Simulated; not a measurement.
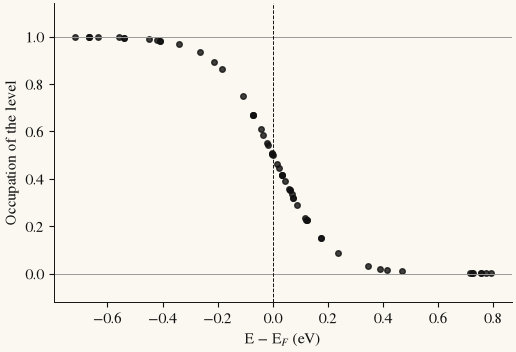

Occupations of the one-electron levels of the k mesh against their energy, from a run on Ca3Y, space group Pm-3m (No. 221), 4 atoms in the cell, with the program.

**Name the smearing function and its width.**

Fermi-Dirac smearing with a width of 0.1 eV. The occupations stay between 0 and 1 and have long exponential tails; the slope at the Fermi level is 1/(4 × width).

The run behind this (4 atoms in its input) needed 28 s of wall time on one thread of Arm Neoverse V2. The host was shared, and the program was a development build.
